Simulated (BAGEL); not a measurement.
**CH6NOSi (SMILES [CH2]O[SiH2]N) at UHF/3-21G (density fitting with qzvpp-jkfit)**

What is the vertical ionisation energy of CH6NOSi at UHF/3-21G (density fitting with qzvpp-jkfit)? 

The results are computed with BAGEL 1.2.2.

### 1 The system as given

CH6NOSi has 10 atoms, charge 0, and is taken as a doublet. As SMILES, `[CH2]O[SiH2]N`. The coordinates come from a GFN2-xTB relaxation. This is one conformer, not always the lowest.

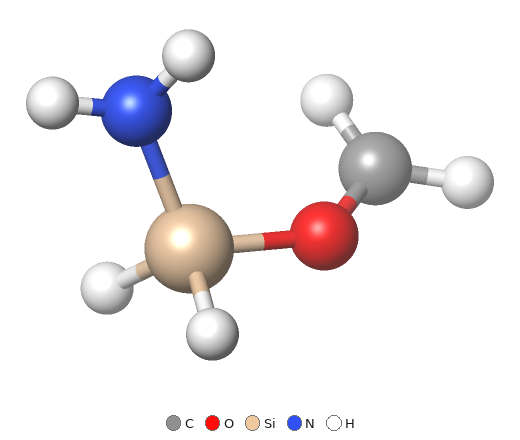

The structure, seen from a chosen angle (carbon grey, oxygen red, silicon light orange, nitrogen blue, hydrogen white).

### 2 The energy at UHF/3-21G (density fitting with qzvpp-jkfit)

Contents of input.json:

```json
{ "bagel" : [

{
  "title" : "molecule",
  "basis" : "3-21g",
  "df_basis" : "qzvpp-jkfit",
  "angstrom" : true,
  "geometry" : [
    { "atom" : "C", "xyz" : [      -1.159390,       1.088650,      -1.087210 ] },
    { "atom" : "O", "xyz" : [      -0.270910,       0.096880,      -1.130170 ] },
    { "atom" : "Si", "xyz" : [       0.313700,      -0.940480,      -0.014590 ] },
    { "atom" : "N", "xyz" : [       0.868190,      -0.051010,       1.356220 ] },
    { "atom" : "H", "xyz" : [      -1.371110,       1.584860,      -2.013580 ] },
    { "atom" : "H", "xyz" : [      -1.583770,       1.406050,      -0.155220 ] },
    { "atom" : "H", "xyz" : [       1.292590,      -1.604970,      -0.867990 ] },
    { "atom" : "H", "xyz" : [      -0.715680,      -1.818050,       0.542460 ] },
    { "atom" : "H", "xyz" : [       1.410540,       0.787470,       1.212040 ] },
    { "atom" : "H", "xyz" : [       1.215850,      -0.549380,       2.158030 ] }
  ]
},

{ "title" : "uhf", "nopen" : 1 },

{ "title" : "print", "file" : "orbitals.molden", "orbitals" : true }

]}
```

Started as:

```console
$ BAGEL_NUM_THREADS=1 BAGEL input.json > input.out
```

Output:

```text
* using 1 threads per process

  ===============================================================
  ===============================================================

  *** Geometry ***

  { "atom" : "C", "xyz" : [     -2.190930,      2.057250,     -2.054529 ] },
  { "atom" : "O", "xyz" : [     -0.511946,      0.183077,     -2.135712 ] },
  { "atom" : "Si", "xyz" : [      0.592807,     -1.777250,     -0.027571 ] },
  { "atom" : "N", "xyz" : [      1.640641,     -0.096395,      2.562884 ] },
  { "atom" : "H", "xyz" : [     -2.591022,      2.994951,     -3.805115 ] },
  { "atom" : "H", "xyz" : [     -2.992892,      2.657049,     -0.293323 ] },
  { "atom" : "H", "xyz" : [      2.442641,     -3.032954,     -1.640263 ] },
  { "atom" : "H", "xyz" : [     -1.352439,     -3.435617,      1.025101 ] },
  { "atom" : "H", "xyz" : [      2.665534,      1.488103,      2.290424 ] },
  { "atom" : "H", "xyz" : [      2.297624,     -1.038178,      4.078086 ] },

  Number of auxiliary basis functions:      465

  Since a DF basis is specified, we compute 2- and 3-index integrals:
    o Being stored without compression. Storage requirement is 0.010 GB

  Number of basis functions:       52
  Number of electrons      :       41

    * METHOD: MOLECULE                             0.16

  *** Open-shell HF ***

  === Nuclear Repulsion ===
   174.2075779454

      * DIIS with orbital gradients will be used.

  === UHF iteration (3-21g) ===
      0       -456.99575094          0.05063640           0.07
      1       -457.09828205          0.02612783           0.07
      2       -457.12121068          0.01524155           0.07
      3       -457.13133211          0.00090553           0.07
      4       -457.13162294          0.00045597           0.07
      5       -457.13168555          0.00015525           0.07
      6       -457.13172526          0.00005048           0.07
      7       -457.13173060          0.00001613           0.07
      8       -457.13173120          0.00000620           0.07
      9       -457.13173139          0.00000198           0.07
     10       -457.13173141          0.00000071           0.07
     11       -457.13173141          0.00000035           0.07
     12       -457.13173141          0.00000011           0.07
     13       -457.13173141          0.00000005           0.07
     14       -457.13173141          0.00000002           0.07
     15       -457.13173141          0.00000001           0.07
    * SCF iteration converged.

    * S^2 (UHF) is 0.7617

    * Permanent dipole moment:
           (   -0.431901,    -0.048890,    -0.668861) a.u.

    * METHOD: UHF                                  1.25

    * METHOD: PRINT                                0.01

  ===============================================================
```

It took 1.6 s on 1 thread of Arm Neoverse V2, shared host.

### 3 The singlet cation at the same level

Contents of input.json:

```json
{ "bagel" : [

{
  "title" : "molecule",
  "basis" : "3-21g",
  "df_basis" : "qzvpp-jkfit",
  "angstrom" : true,
  "geometry" : [
    { "atom" : "C", "xyz" : [   -1.159390,    1.088650,   -1.087210 ] },
    { "atom" : "O", "xyz" : [   -0.270910,    0.096880,   -1.130170 ] },
    { "atom" : "Si", "xyz" : [    0.313700,   -0.940480,   -0.014590 ] },
    { "atom" : "N", "xyz" : [    0.868190,   -0.051010,    1.356220 ] },
    { "atom" : "H", "xyz" : [   -1.371110,    1.584860,   -2.013580 ] },
    { "atom" : "H", "xyz" : [   -1.583770,    1.406050,   -0.155220 ] },
    { "atom" : "H", "xyz" : [    1.292590,   -1.604970,   -0.867990 ] },
    { "atom" : "H", "xyz" : [   -0.715680,   -1.818050,    0.542460 ] },
    { "atom" : "H", "xyz" : [    1.410540,    0.787470,    1.212040 ] },
    { "atom" : "H", "xyz" : [    1.215850,   -0.549380,    2.158030 ] }
  ]
},
{
  "title" : "hf",
  "charge" : 1
},
{
  "title" : "print",
  "file" : "orbitals.molden",
  "orbitals" : true
}

]}
```

Started as:

```console
$ BAGEL_NUM_THREADS=1 BAGEL input.json > input.out
```

Output:

```text
* using 1 threads per process

  ===============================================================
  ===============================================================

  *** Geometry ***

  { "atom" : "C", "xyz" : [     -2.190930,      2.057250,     -2.054529 ] },
  { "atom" : "O", "xyz" : [     -0.511946,      0.183077,     -2.135712 ] },
  { "atom" : "Si", "xyz" : [      0.592807,     -1.777250,     -0.027571 ] },
  { "atom" : "N", "xyz" : [      1.640641,     -0.096395,      2.562884 ] },
  { "atom" : "H", "xyz" : [     -2.591022,      2.994951,     -3.805115 ] },
  { "atom" : "H", "xyz" : [     -2.992892,      2.657049,     -0.293323 ] },
  { "atom" : "H", "xyz" : [      2.442641,     -3.032954,     -1.640263 ] },
  { "atom" : "H", "xyz" : [     -1.352439,     -3.435617,      1.025101 ] },
  { "atom" : "H", "xyz" : [      2.665534,      1.488103,      2.290424 ] },
  { "atom" : "H", "xyz" : [      2.297624,     -1.038178,      4.078086 ] },

  Number of auxiliary basis functions:      465

  Since a DF basis is specified, we compute 2- and 3-index integrals:
    o Being stored without compression. Storage requirement is 0.010 GB

  Number of basis functions:       52
  Number of electrons      :       41

    * METHOD: MOLECULE                             0.16

  *** RHF ***

  === Nuclear Repulsion ===
   174.2075779454

      * DIIS with orbital gradients will be used.

  === RHF iteration (3-21g) ===
      0       -456.72067716          0.02652021           0.04
      1       -456.83451775          0.01571921           0.03
      2       -456.87600523          0.00217648           0.03
      3       -456.87707239          0.00094699           0.03
      4       -456.87724935          0.00012429           0.03
      5       -456.87725660          0.00003883           0.03
      6       -456.87725761          0.00001347           0.03
      7       -456.87725776          0.00000495           0.03
      8       -456.87725777          0.00000241           0.03
      9       -456.87725777          0.00000111           0.03
     10       -456.87725777          0.00000039           0.03
     11       -456.87725777          0.00000020           0.03
     12       -456.87725777          0.00000004           0.03
     13       -456.87725777          0.00000002           0.03
     14       -456.87725777          0.00000001           0.03
    * SCF iteration converged.

    * Permanent dipole moment:
           (    1.204652,    -1.603430,     0.676345) a.u.

    * METHOD: HF                                   0.63

    * METHOD: PRINT                                0.01

  ===============================================================
```

It took 0.97 s on 1 thread of Arm Neoverse V2, shared host.

### 4 What came out

Level: UHF/3-21G (density fitting with qzvpp-jkfit).

| quantity | value |
| --- | --- |
| doublet CH6NOSi: total energy | -457.13173 Eh |
| doublet CH6NOSi: dipole moment | 2.03 D |
| doublet CH6NOSi: ⟨S²⟩ | 0.762 |
| singlet cation: total energy | -456.87726 Eh |
| singlet cation: HOMO energy | -15.33 eV |
| singlet cation: LUMO energy | -5.45 eV |
| singlet cation: HOMO–LUMO gap | 9.88 eV |
| vertical ionisation energy (to the singlet cation) | 6.925 eV |

What this shows: The vertical ionisation energy comes to 6.92 eV (160 kcal/mol). Only the singlet of the ionised species was computed; a triplet could lie lower.
